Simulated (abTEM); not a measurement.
# TiSi₂: tilting the beam through the 022 reflection

TiSi₂ (space group Fddd, No. 70), with a = 4.812 Å, b = 8.286 Å and c = 8.562 Å. A beam of 300 keV electrons is tilted in steps through the Bragg condition of 022 (1.0 on the axis, a tilt of 3.31 mrad), in a multislice simulation (abTEM) with the atoms at rest. It is also turned 55 mrad off the zone axis [100], so that at the Bragg condition 87 % or more of the intensity stays in the row of reflections through the direct beam and 022.

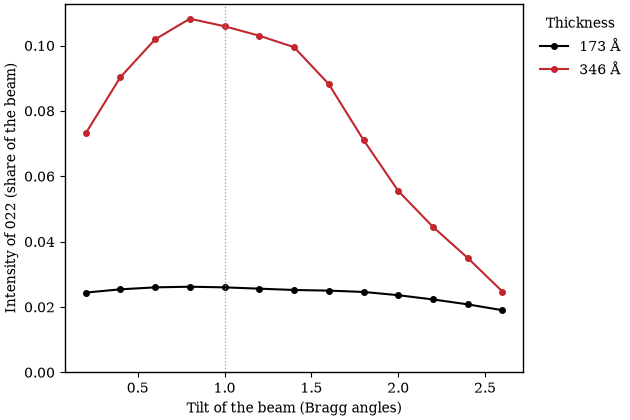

Behind 173 Å the curve is a single broad hump of 2.6 %. Behind 346 Å the highest value shown is 11 %, at 0.8 Bragg angles.

Measured cost: 2 min on 1 thread of Arm Neoverse V1, shared host (abTEM, rocking curves, TiSi2).
